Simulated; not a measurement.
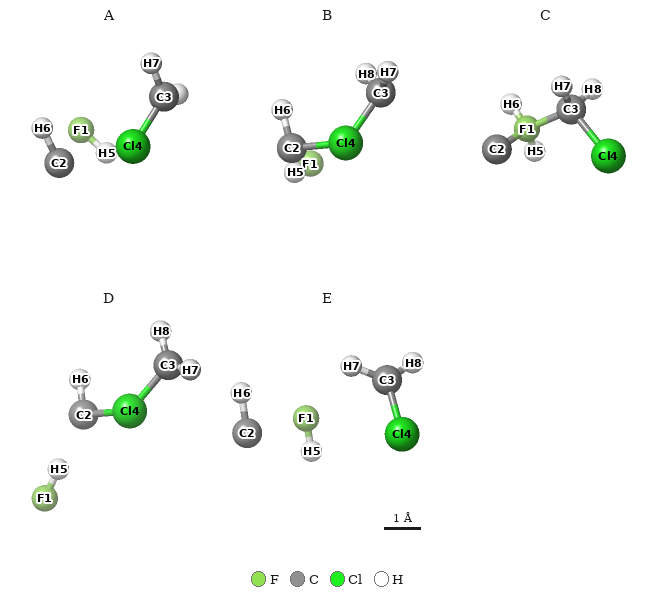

5 geometries from one relaxation of C2H4ClF, in shuffled order. A ball-and-stick model, seen at a tilt.



The calculation used RKS PBE-D4/def2-SVP. Set-up: force threshold 0.03 eV/Å; at most 250 steps.

Q: Order the frames from highest to lowest energy.

A: C, E, A, B, D. They are steps 0, 13, 28, 42, 64, at +411.3 kcal/mol, +51.3 kcal/mol, +24.8 kcal/mol, +4.96 kcal/mol relative to the last. F1 moves most after the best rigid fit: 2.85 Å. Largest moves by element: F 2.85 Å, H 1.90 Å, Cl 1.45 Å, C 1.32 Å. Among the contacts that change: F1–C3 1.501 → 5.456 Å, F1–H6 0.910 → 3.466 Å, C2–Cl4 3.143 → 1.660 Å, F1–C2 1.375 → 2.685 Å. New bonds form: C2–Cl4 (3.14 → 1.66 Å), C2–H6 (1.87 → 1.12 Å). Bonds break: F1–C2 (1.38 → 2.68 Å), F1–C3 (1.50 → 5.46 Å), F1–H6 (0.91 → 3.47 Å). Bond angles that change, for instance: H7–C3–H8 109.3° → 125.8°, Cl4–C3–H8 107.5° → 118.2°, Cl4–C3–H7 107.4° → 111.9°. After 60 accepted moves (64 points after the start) the energy has fallen by 411.3 kcal/mol. The largest force component goes from 12 to 0.023 eV/Å. The line search rejected the trial steps at points 12, 24, 37, 51 of the run, counted from 0. Cost: 81 s on 2 threads of Arm Neoverse V2, with other jobs on the host.
